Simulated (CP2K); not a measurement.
# CH3BCl2O (methoxydichloroborane): B3LYP/6-31G(d) (spherical functions)

Aim: the vertical singlet–triplet gap of CH3BCl2O (methoxydichloroborane) at B3LYP/6-31G* (spherical functions), from 2 runs. 

The calculation is run with CP2K 2026.2.

7 further runs of the same task are left out: 5 that didn't finish, 2 set aside as unsound or not needed.

### 1 The structure to begin with

CH3BCl2O has 8 atoms, charge 0, and is taken as a singlet. SMILES: `COB(Cl)Cl`. The shape is that of a PBE0-D4/def2-TZVP optimisation.

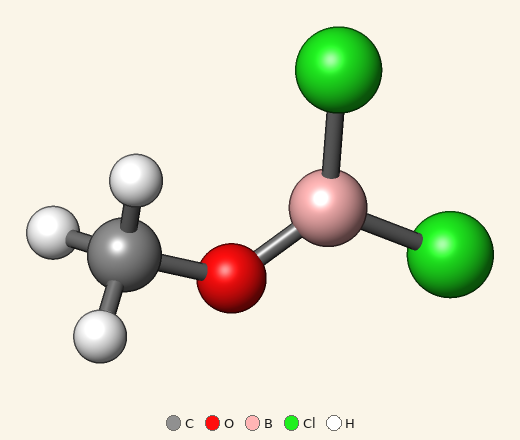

Viewed from a chosen angle; carbon grey, oxygen red, boron pink, chlorine green, hydrogen white.

### 2 The energy at B3LYP/6-31G(d) (spherical functions)

Input file molecule.inp:

```
&GLOBAL
 PROJECT molecule
 RUN_TYPE ENERGY
 PRINT_LEVEL MEDIUM
&END GLOBAL

&FORCE_EVAL
 METHOD QS
 &DFT
  BASIS_SET_FILE_NAME ./6_31gs.basis
  POTENTIAL_FILE_NAME POTENTIAL
  CHARGE 0
  MULTIPLICITY 1
  # Quickstep
  &QS
   METHOD GAPW
   EPS_DEFAULT 1.0E-10
  &END QS
  &MGRID
   CUTOFF 280
   REL_CUTOFF 50
   NGRIDS 4
  &END MGRID
  &POISSON
   PERIODIC NONE
   POISSON_SOLVER MULTIPOLE
  &END POISSON
  # self-consistent field
  &SCF
   SCF_GUESS ATOMIC
   EPS_SCF 1.0E-07
   MAX_SCF 100
   ADDED_MOS 10
   &DIAGONALIZATION
    ALGORITHM STANDARD
   &END DIAGONALIZATION
   &MIXING
    METHOD DIRECT_P_MIXING
    ALPHA 0.4
   &END MIXING
  &END SCF
  &XC
   &XC_FUNCTIONAL
    &HYB_GGA_XC_B3LYP
    &END HYB_GGA_XC_B3LYP
   &END XC_FUNCTIONAL
   # exact exchange
   &HF
    FRACTION 0.2
    &SCREENING
     EPS_SCHWARZ 1.0E-10
     SCREEN_ON_INITIAL_P F
    &END SCREENING
    &INTERACTION_POTENTIAL
     POTENTIAL_TYPE COULOMB
    &END INTERACTION_POTENTIAL
    &MEMORY
     MAX_MEMORY 1050
    &END MEMORY
   &END HF
  &END XC
  &PRINT
   &MOMENTS
    PERIODIC F
    REFERENCE COM
    MAX_MOMENT 1
   &END MOMENTS
   &MO ON
    ENERGIES T
    OCCUPATION_NUMBERS T
    NDIGITS 6
    &EACH
     QS_SCF 0
    &END EACH
    ADD_LAST NUMERIC
   &END MO
   &LOWDIN ON
   &END LOWDIN
   &HIRSHFELD OFF
   &END HIRSHFELD
  &END PRINT
 &END DFT
 &SUBSYS
  # vacuum box
  &CELL
   ABC [angstrom] 8.7 10.6 11.3
   PERIODIC NONE
  &END CELL
  &COORD
   UNIT bohr
   C     -0.3269226    -1.2171726     1.7770984
   O      0.0001890    -1.0338692    -0.8736204
   B      0.4025117     1.0837579    -2.1684607
   Cl     0.7235761     0.8611482    -5.4567732
   Cl     0.6270111     4.0831312    -0.7362373
   H      0.8543452    -2.7635355     2.4515417
   H      0.1969095     0.5329028     2.7310322
   H     -2.3031982    -1.6542662     2.1697835
  &END COORD
  &TOPOLOGY
   &CENTER_COORDINATES
   &END CENTER_COORDINATES
  &END TOPOLOGY
  &KIND C
   BASIS_SET 6-31Gs
   POTENTIAL ALL
   LEBEDEV_GRID 194
   RADIAL_GRID 100
  &END KIND
  &KIND O
   BASIS_SET 6-31Gs
   POTENTIAL ALL
   LEBEDEV_GRID 194
   RADIAL_GRID 100
  &END KIND
  &KIND B
   BASIS_SET 6-31Gs
   POTENTIAL ALL
   LEBEDEV_GRID 194
   RADIAL_GRID 100
  &END KIND
  &KIND Cl
   BASIS_SET 6-31Gs
   POTENTIAL ALL
   LEBEDEV_GRID 194
   RADIAL_GRID 100
  &END KIND
  &KIND H
   BASIS_SET 6-31Gs
   POTENTIAL ALL
   LEBEDEV_GRID 194
   RADIAL_GRID 100
  &END KIND
 &END SUBSYS
&END FORCE_EVAL
```

Command:

```console
$ OMP_NUM_THREADS=1 cp2k.psmp -i molecule.inp -o molecule.out
```

Standard output (excerpt; [...] marks lines left out):

```text
CP2K| version string:                                       CP2K version 2026.2
[...]
 GLOBAL| Method name                                                        CP2K
[...]
 GLOBAL| Run type                                                         ENERGY
[...]
 DFT| Spin restricted Kohn-Sham (RKS) calculation                            RKS
 DFT| Multiplicity                                                             1
[...]
 DFT| Charge                                                                   0
[...]
 FUNCTIONAL| HYB_GGA_XC_B3LYP:
[...]
 QS| Method:                                                                GAPW
[...]
 QS| Density cutoff [a.u.]:                                                140.0
[...]
 QS| Relative density cutoff [a.u.]:                                        25.0
[...]
                             - Atoms:                                          8
[...]
                             - Spherical basis functions:                     84
[...]
 Number of electrons:                                                         56
[...]
     1 P_Mix/Diag. 0.40E+00   16.8     0.80191256     -1061.2679056692 -1.06E+03
[...]
    15 DIIS/Diag.  0.11E-06    6.5     0.00000002     -1060.5006281010  1.14E-12
  *** SCF run converged in    15 steps ***
[...]
  Overlap energy of the core charge distribution:               0.00001164942542
  Self energy of the core charge distribution:               -520.19147932575333
  Core Hamiltonian energy:                                   -549.62957010877449
  Hartree energy:                                             134.04814673733867
  Exchange-correlation energy:                                -12.15782004647870
  Hartree-Fock Exchange energy:                               -14.71725570900885
[...]
                     Mulliken Population Analysis
 #  Atom  Element  Kind  Atomic population                           Net charge
       1     C        1          6.223374                             -0.223374
       2     O        2          8.329535                             -0.329535
       3     B        3          4.713587                              0.286413
       4     Cl       4         17.120655                             -0.120655
       5     Cl       4         17.134233                             -0.134233
       6     H        5          0.826145                              0.173855
       7     H        5          0.825112                              0.174888
       8     H        5          0.827360                              0.172640
 # Total charge                             56.000000                  0.000000
[...]
  Dipole moment [Debye]
    X= -0.4260087E+00 Y= -0.1063116E+01 Z=  0.2503986E+01  Total=      2.7534781
 ENERGY| Total FORCE_EVAL ( QS ) energy [hartree]          -1060.500628100968015
[...]
```

It took 1.7 min on 1 thread of Intel Xeon at 2.70GHz, shared host; peak memory 0.66 GiB.

### 3 The triplet at the same level

Input file molecule.xyz:

```xyz
8

C     -0.173000    -0.644100     0.940400
O      0.000100    -0.547100    -0.462300
B      0.213000     0.573500    -1.147500
Cl     0.382900     0.455700    -2.887600
Cl     0.331800     2.160700    -0.389600
H      0.452100    -1.462400     1.297300
H      0.104200     0.282000     1.445200
H     -1.218800    -0.875400     1.148200
```

Input file run.inp:

```
&GLOBAL
   PROJECT run
   RUN_TYPE ENERGY
   PRINT_LEVEL MEDIUM
&END

&FORCE_EVAL
   METHOD QS
   &DFT
      BASIS_SET_FILE_NAME ./6_31gs.basis
      POTENTIAL_FILE_NAME POTENTIAL
      MULTIPLICITY 3
      UNRESTRICTED_KOHN_SHAM T
      &QS
         METHOD GAPW
         EPS_DEFAULT 1.0E-10
      &END
      &MGRID
         CUTOFF 280
         REL_CUTOFF 50
         NGRIDS 4
      &END
      &POISSON
         PERIODIC NONE
         POISSON_SOLVER MULTIPOLE
      &END
      ! self-consistent field
      &SCF
         SCF_GUESS ATOMIC
         EPS_SCF 1.0E-05
         MAX_SCF 40
         &OT
            MINIMIZER CG
            PRECONDITIONER FULL_ALL
         &END
         &OUTER_SCF
            EPS_SCF 1.0E-05
            MAX_SCF 5
         &END
      &END
      &XC
         &XC_FUNCTIONAL
            &HYB_GGA_XC_B3LYP
            &END
         &END
         &HF
            FRACTION 0.2
            &SCREENING
               EPS_SCHWARZ 1.0E-10
            &END
            &MEMORY
               MAX_MEMORY 1050
            &END
         &END
      &END
      &PRINT
         &MOMENTS
            PERIODIC F
            REFERENCE COM
            MAX_MOMENT 1
         &END
         &MO_CUBES
            NLUMO 2
            NHOMO -1
            WRITE_CUBE F
         &END
         &LOWDIN ON
         &END
         &HIRSHFELD OFF
         &END
         &MO_MOLDEN ON
            NDIGITS 8
            NLUMO 2
         &END
      &END
   &END
   &SUBSYS
      ! vacuum box
      &CELL
         ABC 8.7 10.6 11.3
         PERIODIC NONE
      &END
      &TOPOLOGY
         COORD_FILE_NAME molecule.xyz
         COORD_FILE_FORMAT XYZ
         &CENTER_COORDINATES
         &END
      &END
      &KIND C
         BASIS_SET 6-31Gs
         POTENTIAL ALL
         LEBEDEV_GRID 194
         RADIAL_GRID 100
      &END
      &KIND O
         BASIS_SET 6-31Gs
         POTENTIAL ALL
         LEBEDEV_GRID 194
         RADIAL_GRID 100
      &END
      &KIND B
         BASIS_SET 6-31Gs
         POTENTIAL ALL
         LEBEDEV_GRID 194
         RADIAL_GRID 100
      &END
      &KIND Cl
         BASIS_SET 6-31Gs
         POTENTIAL ALL
         LEBEDEV_GRID 194
         RADIAL_GRID 100
      &END
      &KIND H
         BASIS_SET 6-31Gs
         POTENTIAL ALL
         LEBEDEV_GRID 194
         RADIAL_GRID 100
      &END
   &END
&END
```

Command:

```console
$ OMP_NUM_THREADS=1 cp2k.psmp -i run.inp > run.out 2>&1
```

Standard output (excerpt; [...] marks lines left out):

```text
CP2K| version string:                                       CP2K version 2026.2
[...]
 GLOBAL| Method name                                                        CP2K
[...]
 GLOBAL| Run type                                                         ENERGY
[...]
 DFT| Spin unrestricted (spin-polarized) Kohn-Sham calculation               UKS
 DFT| Multiplicity                                                             3
[...]
 DFT| Charge                                                                   0
[...]
 FUNCTIONAL| HYB_GGA_XC_B3LYP:
[...]
 QS| Method:                                                                GAPW
[...]
 QS| Density cutoff [a.u.]:                                                140.0
[...]
 QS| Relative density cutoff [a.u.]:                                        25.0
[...]
                             - Atoms:                                          8
[...]
                             - Spherical basis functions:                     84
[...]
 Number of electrons:                                                         29
[...]
     1 OT CG       0.15E+00   12.4     0.19496731     -1017.6176624858 -1.02E+03
[...]
    19 OT CG       0.42E+00    4.4     0.00000801     -1060.2501601149 -1.41E-07
  *** SCF run converged in    19 steps ***
[...]
  Overlap energy of the core charge distribution:               0.00001164942410
  Self energy of the core charge distribution:               -520.19147932575333
  Core Hamiltonian energy:                                   -549.42599395794582
  Hartree energy:                                             134.01265302411531
  Exchange-correlation energy:                                -12.13294760502203
  Hartree-Fock Exchange energy:                               -14.69975173728181
[...]
 WARNING : did not converge in ot_eigensolver
 number of iterations          299  exceeded maximum
 current gradient / target gradient   6.5724630922495424E-005  /    1.0000000000000001E-005
[...]
  Dipole moment [Debye]
    X= -0.6464577E+00 Y= -0.2170843E+01 Z=  0.2968965E+01  Total=      3.7343300
[...]
 WARNING : did not converge in ot_eigensolver
 number of iterations          299  exceeded maximum
 current gradient / target gradient   6.5724631887185815E-005  /    1.0000000000000001E-005
[...]
 HOMO - LUMO gap [eV] :    1.190956
 ENERGY| Total FORCE_EVAL ( QS ) energy [hartree]          -1060.250160114899472
[...]
```

Run time: 8.2 min. Hardware: 1 thread of Intel Xeon at 2.70GHz, shared host; peak memory 0.79 GiB.

### 4 Summary of results

At B3LYP/6-31G* (spherical functions):

```
                                        quantity           value
                           singlet: total energy  -1060.50063 Eh
                          singlet: dipole moment          2.75 D
                            singlet: HOMO energy        -8.47 eV
                            singlet: LUMO energy        -0.13 eV
                          singlet: HOMO–LUMO gap         8.34 eV
                           triplet: total energy  -1060.25016 Eh
                          triplet: dipole moment          3.73 D
     triplet: HOMO energy (highest over α and β)        -1.86 eV
                                   triplet: ⟨S²⟩           2.005
vertical energy of the triplet above the singlet        6.816 eV
```

What this shows: At this shape the triplet lies 6.82 eV (157 kcal/mol) above the singlet.
